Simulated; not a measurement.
**ClFH$_{2}$N$_{2}$Si (SMILES F[Si]1(Cl)NN1): density, localisation and related maps**

The calculation's input:

```
crystal:
  periodic: [false, false, false]
  atoms:
    - symbol: Cl
      position_ang: [2.351422, -1.579885, 0.238865]
    - symbol: F
      position_ang: [-0.350620, -1.091336, 1.266454]
    - symbol: N
      position_ang: [0.005168, 0.261744, -1.189503]
    - symbol: "N"
      position_ang: [-0.240884, -1.253579, -1.638609]
    - symbol: Si
      position_ang: [0.459703, -0.972500, -0.114690]
    - symbol: H
      position_ang: [0.697660, 0.633194, -1.840644]
    - symbol: H
      position_ang: [-1.255364, -1.355927, -1.694912]
basis:
  gaussian:
    orbitals: def2-TZVPD
hamiltonian:
  xc: {name: PBE0}
output:
  forces: true
  orbitals: {seedname: orbitals}
```

Launched as:

```sh
dft run input.yaml --threads 1 --pin off --max-ram 2610MiB --events-out events.jsonl --progress --plain --runs-dir runs
```

Geometry: PBE0-D3(BJ)/pcseg-1.

The calculation used isolated molecule in a Gaussian basis; Kohn-Sham density functional theory, functional PBE0.

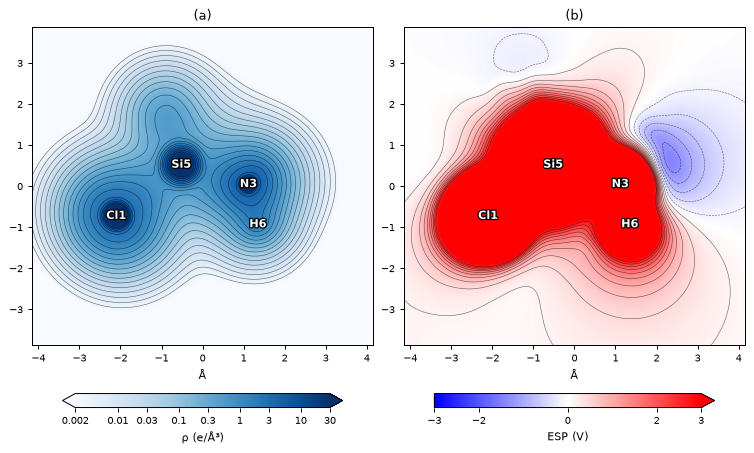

Figure 1. (a) total electron density; (b) molecular electrostatic potential on the plane of atoms Cl1, Si5 and N3.

Q: Describe what can be read from this map.

A: The plane passes through Cl, N, Si and H nuclei. Si–N (1.70 Å): ρ at the midpoint is about 1.1 e/Å³. Si–Cl (2.02 Å): ρ at the midpoint is about 0.98 e/Å³. N–H (1.02 Å): the density is about 2.9 e/Å³ at the midpoint. In this plane, outside the dense part of the molecule, the potential is most negative (−1.4 V) near N3.

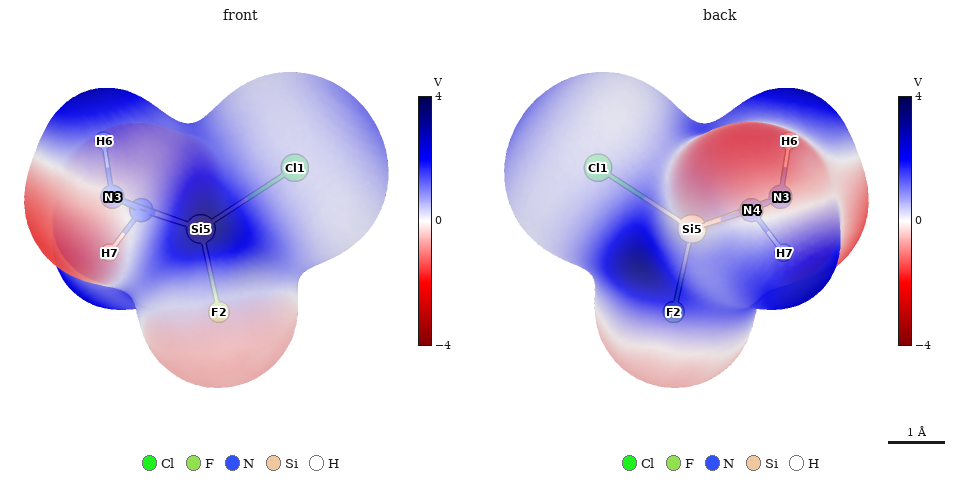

Figure 2. The molecular electrostatic potential painted on the density surface at 0.004 e/bohr³, seen from the front and from behind; red is negative and blue positive.

Q: Where is the surface potential most negative and most positive?

A: The most negative region (about −1.5 V, or −35 kcal/mol for a unit charge) lies over N3 and N4, the most positive (about +3.3 V, or +76 kcal/mol for a unit charge) over Si5. Cl1 shows a σ-hole: about +1.0 V, or +23 kcal/mol for a unit charge at the tip opposite its bond, against about +0.2 V on its flanks.

Q: How polar is the molecule by this calculation?

A: Its dipole moment is 0.52 D.

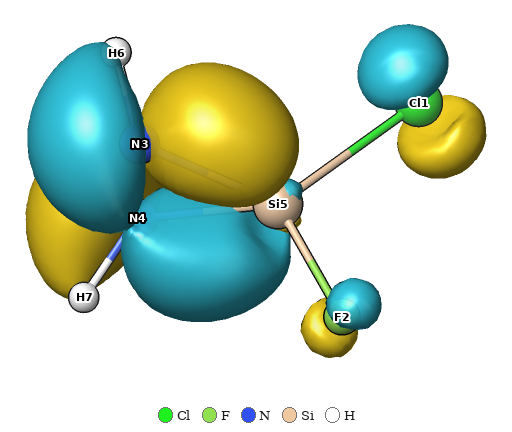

Figure 3. The HOMO−1 at ±0.15 Å⁻³ᐟ² (yellow and cyan are the two phases), seen at a tilt.

Q: Where does this orbital lie, and at what energy?

A: It lies mainly on N4 (about 35 %), N3 (about 35 %), Si5 (about 15 %) and Cl1 (about 10 %); π-antibonding (π*) across N4–N3. Its energy is −8.50 eV.

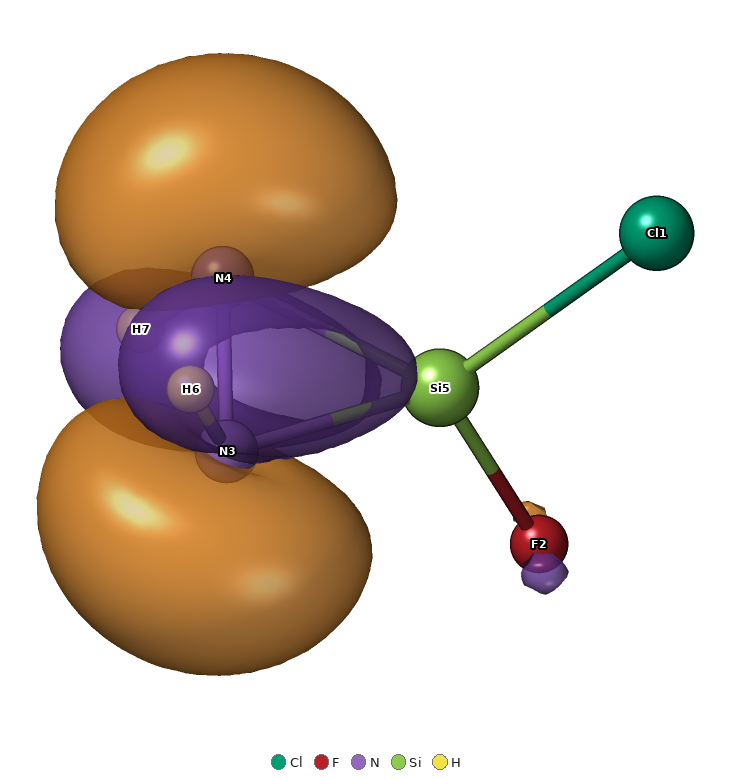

Figure 4. One frontier orbital at ±0.1 Å⁻³ᐟ² (orange and purple are the two phases), seen from one side.

Q: Which orbital is it: HOMO or LUMO?

A: The HOMO, at −7.76 eV. Its weight (Hirshfeld) is mainly on N3 (about 40 %) and N4 (about 40 %).

Timing: the run behind this (7 atoms in its input) took 28 s on one thread of Intel Xeon at 2.5 GHz (Skylake/Cascade Lake). The host was shared with other jobs. The program was a development build.
